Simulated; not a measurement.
# ScAs: how the settings move a single-point run

Question: which choices in the input matter for ScAs?

Program: an electronic-structure code. Level of theory: reference: DFT, r2SCAN, plane waves, PAW. These are calculated values, not measurements.

7 further runs of the same task are left out: 1 for a known fault of the program, 6 that didn't finish.

**1. The system as given**

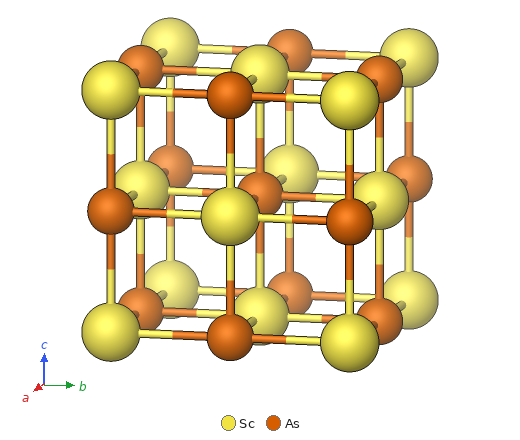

The starting structure, seen slightly off an axis (scandium yellow, arsenic orange). Atoms on the faces are drawn again on the opposite ones. The cell drawn here is the conventional one.

As a file:

```
CELL_PARAMETERS angstrom
0.00000 2.73714 2.73714
2.73714 0.00000 2.73714
2.73714 2.73714 0.00000
ATOMIC_POSITIONS crystal
Sc 0.00000 0.00000 0.00000
As 0.50000 0.50000 0.50000
```

**2. Baseline**

The input, input.yaml:

```yaml
crystal:
  lattice:
    - [0.0, 2.7371433434, 2.7371433434]
    - [2.7371433434, 0.0, 2.7371433434]
    - [2.7371433434, 2.7371433434, 0.0]
  atoms:
    - { symbol: Sc, position: [0.0, 0.0, 0.0] }
    - { symbol: As, position: [0.5, 0.5, 0.5] }
kpoints:
  mp_grid: { grid: [6, 6, 6] }
hamiltonian:
  xc: r2scan
scf:
  occupations: { method: fermi_dirac, width: 0.02 }
  n_extra_bands: 4
output:
  forces: true
  stress: true
  eigenvalues: true
```

Command:

```sh
$ dft run input.yaml --threads 4 --pin off --max-ram 3686MiB --backend cpu --events-out ev --progress --plain --runs-dir out
```

From the output:

```text
[...]
Basis set: ecut = 500 eV, 1037 PW (Γ), exchange–correlation on 120×120×120 points (64 copies of the dense FFT grid, shifted against one another)
[...]
k-points: 16 of 216
[...]
SCF iter   1: F=—  HF=-7008.360832 eV  |F-HF|=—  |Δ(HF+E_count)|=         —  Δρ=1.43e-2  dr2=1.40e-1  dr2_τ=9.73e-3  ethr=1.77e-3  ⟨swp⟩=5.1  Hψ=1133  notcnv=0
preconditioner: auto → none  [insulator: Δε(μ)=0.344 eV  Ē_g=7.584 eV  σ=0.020 eV  W_gap=1.00  n_scr=14 (ndim 8)  ℏωp=16.4 eV  f_vac=0.000  D(μ)=0.00/eV (n_scr^D=0)  ε∞_Penn≈5.7]
SCF iter   2: F=—  HF=-7008.388175 eV  |F-HF|=—  |Δ(HF+E_count)|=   2.73e-2  Δρ=8.57e-3  dr2=4.41e-2  dr2_τ=4.44e-3  ethr=5.39e-4  ⟨swp⟩=3.1  Hψ=623  notcnv=0  defer=1
[...]
SCF iter   7: F=—  HF=-7008.377140 eV  |F-HF|=—  |Δ(HF+E_count)|=   3.04e-6  Δρ=7.10e-6  dr2=2.69e-8  dr2_τ=9.68e-10  ethr=3.85e-10  ⟨swp⟩=3.2  Hψ=1109  notcnv=0
SCF iter   8: F=-7008.377140 eV  HF=-7008.377140 eV  |F-HF|=2.95e-10  |Δ(HF+E_count)|=   3.31e-9  Δρ=1.06e-6  dr2=5.36e-10  dr2_τ=2.60e-11  ethr=1.04e-10  ⟨swp⟩=2.0  Hψ=815  notcnv=0
[...]
SCF converged after 8 iterations
Free energy (F): -7008.377140 eV
[...]
E sigma→0 (E₀):  -7008.377135 eV
[...]
Fermi energy:    10.802779 eV
[...]
  P = ⅓ Tr σ = 0.1528 GPa (1.528 kbar)
[...]
```

Run time: 0.96 s. Hardware: 4 threads of Arm Neoverse V1, shared host; peak memory 0.43 GiB.

**3. Changing settings: mp_grid.grid [4, 4, 4]**

input.yaml: that of step 2 with these lines changed.

```diff
@@ -9,3 +9,3 @@
 kpoints:
-  mp_grid: { grid: [6, 6, 6] }
+  mp_grid: { grid: [4, 4, 4] }
 hamiltonian:
```

Command:

```sh
$ dft run input.yaml --threads 4 --pin off --max-ram 3686MiB --backend cpu --events-out ev --progress --plain --runs-dir out
```

The program printed, shortened:

```text
Warning: RAYON_NUM_THREADS=4 ignored (pool sized by the plan → 4); use --threads N
scf.n_extra_bands = 4 over 13 filled bands (N_el = 26.0): the run solves 17 bands
[...]
Pseudopotentials: kind: paw
Pseudopotential: Sc, paw, valence charge 11, recommended cutoff 500 eV (meta_gga), Sc.paw
Pseudopotential: As, paw, valence charge 15, recommended cutoff 500 eV (meta_gga), As.paw
Functional definition: r2SCAN
[...]
Crystal: 2 atoms, lattice volume = 41.013 Å³
Basis set: ecut = 500 eV, 1037 PW (Γ), exchange–correlation on 120×120×120 points (64 copies of the dense FFT grid, shifted against one another)
Bands: 17, of which v1, the nominal top of the filled ones, is band 13 counted from 1 (12 counted from 0)
Symmetry: 48 space group operations
Space group: Fm-3m (ITA 225), of the structure as read, at distance tolerance 3.4e-5 Å
k-points: 8 of 64
[...]
SCF iter   1: F=—  HF=-7008.329871 eV  |F-HF|=—  |Δ(HF+E_count)|=         —  Δρ=1.35e-2  dr2=1.22e-1  dr2_τ=9.44e-3  ethr=1.77e-3  ⟨swp⟩=5.2  Hψ=576  notcnv=0
[...]
SCF iter   8: F=-7008.349581 eV  HF=-7008.349581 eV  |F-HF|=1.26e-10  |Δ(HF+E_count)|=   1.66e-9  Δρ=5.22e-7  dr2=5.79e-11  dr2_τ=1.05e-11  ethr=3.10e-11  ⟨swp⟩=2.0  Hψ=360  notcnv=0
[...]
SCF converged after 8 iterations
Free energy (F): -7008.349581 eV
[...]
E sigma→0 (E₀):  -7008.349581 eV
Fermi energy:    10.970853 eV
[...]
--- Forces (eV/Å), atoms counted from 1 ---
  atom   1  Sc    -0.00000000     0.00000000     0.00000000
  atom   2  As     0.00000000    -0.00000000    -0.00000000
[...]
--- Stress (GPa, compression-positive) ---
        0.056568       0.000000       0.000000
        0.000000       0.056568      -0.000000
        0.000000       0.000000       0.056568
  P = ⅓ Tr σ = 0.0566 GPa (0.566 kbar)
--- Band table (eV; the first three rows and the last of 8) ---
  k-point 0: bands = ["-40.8095", "-24.2849", "-24.2849", "-24.2673", "-24.2673", "-24.2673", "-18.4145", "-18.4145", "-18.4145", "-1.1952", "11.7942", "11.7942", "11.7942", "12.1769", "12.1769", "12.1769", "12.4907"]
[...]
```

It took 0.78 s on 4 threads of Arm Neoverse V1, shared host; peak memory 0.42 GiB.

Changing the k-point mesh moves the energy by +13.8 meV/atom. The energy is not variational in the mesh, so the sign tells nothing.

**4. Variant: ecutwfc 900**

input.yaml: that of step 2 with these lines changed.

```diff
@@ -19 +19,3 @@
   eigenvalues: true
+basis:
+  ecutwfc: 900
```

Command:

```sh
$ dft run input.yaml --threads 4 --pin off --max-ram 3686MiB --backend cpu --events-out ev --progress --plain --runs-dir out
```

The program printed, shortened:

```text
Warning: RAYON_NUM_THREADS=4 ignored (pool sized by the plan → 4); use --threads N
scf.n_extra_bands = 4 over 13 filled bands (N_el = 26.0): the run solves 17 bands
[...]
[... 4 set-up lines as earlier in the session ...]
[...]
Crystal: 2 atoms, lattice volume = 41.013 Å³
Basis set: ecut = 900 eV, 2565 PW (Γ), exchange–correlation on 160×160×160 points (64 copies of the dense FFT grid, shifted against one another)
Bands: 17, of which v1, the nominal top of the filled ones, is band 13 counted from 1 (12 counted from 0)
[... 2 set-up lines as earlier in the session ...]
k-points: 16 of 216
[...]
SCF iter   8: F=-7008.382216 eV  HF=-7008.382216 eV  |F-HF|=1.09e-10  |Δ(HF+E_count)|=  4.68e-10  Δρ=9.41e-7  dr2=3.62e-10  dr2_τ=2.50e-11  ethr=6.27e-11  ⟨swp⟩=2.0  Hψ=817  notcnv=0
[...]
SCF converged after 8 iterations
Free energy (F): -7008.382216 eV
[...]
E sigma→0 (E₀):  -7008.382211 eV
Entropy (-TS):   -0.000009 eV (-0.004 meV/atom)
Fermi energy:    10.802569 eV
[...]
--- Forces (eV/Å), atoms counted from 1 ---
  atom   1  Sc    -0.00000000     0.00000000     0.00000000
  atom   2  As     0.00000000    -0.00000000     0.00000000
[...]
--- Stress (GPa, compression-positive) ---
        0.147980      -0.000000      -0.000000
       -0.000000       0.147980       0.000000
       -0.000000       0.000000       0.147980
  P = ⅓ Tr σ = 0.1480 GPa (1.480 kbar)
--- Band table (eV; the first three rows and the last of 16) ---
  k-point 0: bands = ["-40.8250", "-24.2654", "-24.2654", "-24.2480", "-24.2480", "-24.2480", "-18.4286", "-18.4286", "-18.4286", "-1.1872", "11.8015", "11.8015", "11.8015", "12.1721", "12.1721", "12.1721", "12.4797"]
[...]
```

It took 1.8 s on 4 threads of Arm Neoverse V1, shared host; peak memory 0.65 GiB.

Changing the cutoff moves the energy by -2.5 meV/atom. More plane waves (900 against 500 eV) lower the energy, so the reference carries about that much basis error.

**5. Changing settings: xc pbesol**

input.yaml: that of step 2 with these lines changed.

```diff
@@ -11,3 +11,3 @@
 hamiltonian:
-  xc: r2scan
+  xc: pbesol
 scf:
```

Command:

```sh
$ dft run input.yaml --threads 4 --pin off --max-ram 3686MiB --backend cpu --events-out ev --progress --plain --runs-dir out
```

The program printed, shortened:

```text
Warning: RAYON_NUM_THREADS=4 ignored (pool sized by the plan → 4); use --threads N
scf.n_extra_bands = 4 over 13 filled bands (N_el = 26.0): the run solves 17 bands
[...]
[... 1 set-up line as earlier in the session ...]
Pseudopotential: Sc, paw, valence charge 11, recommended cutoff 420 eV (normal), Sc.paw
Pseudopotential: As, paw, valence charge 15, recommended cutoff 420 eV (normal), As.paw
Functional definition: PBEsol
[...]
Crystal: 2 atoms, lattice volume = 41.013 Å³
Basis set: ecut = 420 eV, 821 PW (Γ), exchange–correlation on 54×54×54 points (8 copies of the dense FFT grid, shifted against one another)
Bands: 17, of which v1, the nominal top of the filled ones, is band 13 counted from 1 (12 counted from 0)
[... 2 set-up lines as earlier in the session ...]
k-points: 16 of 216
[...]
SCF iter   1: F=—  HF=-6927.214197 eV  |F-HF|=—  |Δ(HF+E_count)|=         —  Δρ=2.92e-3  dr2=3.18e-3  ethr=1.77e-3  ⟨swp⟩=5.2  Hψ=1138  notcnv=0
[...]
SCF iter   6: F=-6927.212538 eV  HF=-6927.212538 eV  |F-HF|=3.37e-11  |Δ(HF+E_count)|=   6.59e-9  Δρ=1.41e-6  dr2=3.57e-10  ethr=1.67e-10  ⟨swp⟩=1.8  Hψ=844  notcnv=0
[...]
SCF converged after 6 iterations
Free energy (F): -6927.212538 eV
[...]
E sigma→0 (E₀):  -6927.211658 eV
Entropy (-TS):   -0.001761 eV (-0.881 meV/atom)
Fermi energy:    10.620816 eV
[...]
--- Forces (eV/Å), atoms counted from 1 ---
  atom   1  Sc    -0.00000000     0.00000000     0.00000000
  atom   2  As     0.00000000    -0.00000000    -0.00000000
[...]
--- Stress (GPa, compression-positive) ---
       -2.920551      -0.000000       0.000000
       -0.000000      -2.920551       0.000000
        0.000000      -0.000000      -2.920551
  P = ⅓ Tr σ = -2.9206 GPa (-29.206 kbar)
--- Band table (eV; the first three rows and the last of 16) ---
  k-point 0: bands = ["-38.4837", "-23.7532", "-23.7532", "-23.7366", "-23.7366", "-23.7366", "-17.1747", "-17.1747", "-17.1747", "-0.7418", "11.8127", "11.8127", "11.8127", "11.8549", "11.8549", "11.8549", "12.3091"]
[...]
```

It took 0.46 s on 4 threads of Arm Neoverse V1, shared host; peak memory 0.31 GiB.

A change of functional puts the total energy on another scale; the pressure goes from 0.2 to -2.9 GPa. At this fixed cell a lower pressure means that this functional prefers a smaller volume than the reference.

**6. Side by side**

| run | ending | energy change | pressure (GPa) | gap (eV) | force (eV/Å) | cycles | time |
| --- | --- | --- | --- | --- | --- | --- | --- |
| reference | converged | 0 | 0.2 | 0.00 | 0.00 | 8 | 0.96 s |
| 1: mp_grid.grid [4, 4, 4] | converged | +13.8 meV/atom | 0.1 | 0.00 | 0.00 | 8 | 0.78 s |
| 2: ecutwfc 900 | converged | -2.5 meV/atom | 0.1 | 0.00 | 0.00 | 8 | 1.8 s |
| 3: xc pbesol | converged | not comparable | -2.9 | 0.00 | 0.00 | 6 | 0.46 s |

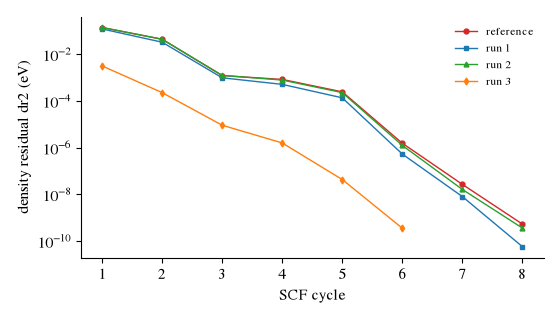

Residual by cycle in the longest SCF loop of each run; runs are numbered as in the table.

Of the converged runs whose energies compare with the reference's, «mp_grid.grid [4, 4, 4]» moves the energy most (+13.8 meV/atom) and «ecutwfc 900» least (-2.5 meV/atom).
